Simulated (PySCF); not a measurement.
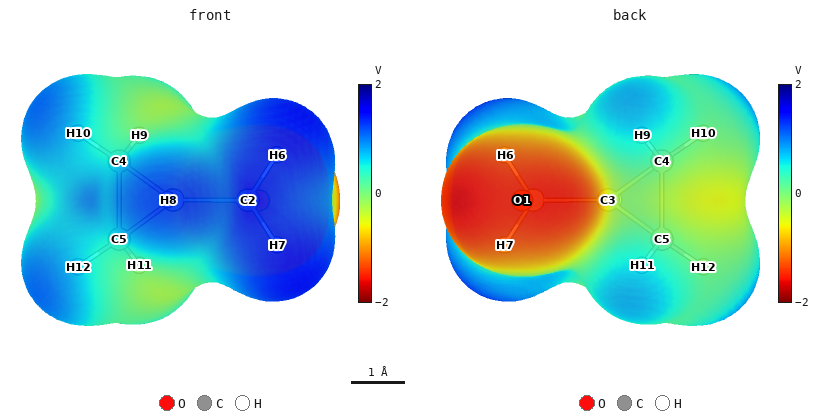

Figure 1: C₄H₇O (SMILES [O]CC1CC1) (doublet). The molecular electrostatic potential painted on the density surface at 0.004 e/bohr³, seen from the front and from behind; red is negative and blue positive.

Geometry: GFN2-xTB.

Level of theory: PySCF 2.14.0, density-fitted response routines, UKS B3LYP, pcH-1 on C H O, non-relativistic, mean-field spin-orbit, GIAO.

```xyz
12

O     1.3850   -0.4880   -1.4161
C     1.4183   -0.1740   -0.1466
C     0.1071    0.1252    0.5458
C    -0.9751    0.8008   -0.2583
C    -1.1149   -0.6367    0.0980
H     2.1196    0.6876    0.0171
H     1.9617   -0.9693    0.4309
H     0.2027    0.3769    1.5945
H    -0.7162    1.0349   -1.2802
H    -1.5997    1.5310    0.2329
H    -0.9479   -1.3601   -0.6862
H    -1.8395   -0.9291    0.8422
```

Q: Where is the surface potential most negative and most positive?

A: The most negative region (about −1.6 V, or −37 kcal/mol for a unit charge) lies over O1, the most positive (about +1.5 V, or +35 kcal/mol for a unit charge) over H6 and H7. O1 is a likely acceptor of a hydrogen bond.

Time and hardware: the PySCF run behind this (12 atoms in its input) took 26 s (wall time) on one thread of Arm Neoverse V1, with a peak memory of 0.83 GiB. The host was shared with other jobs.
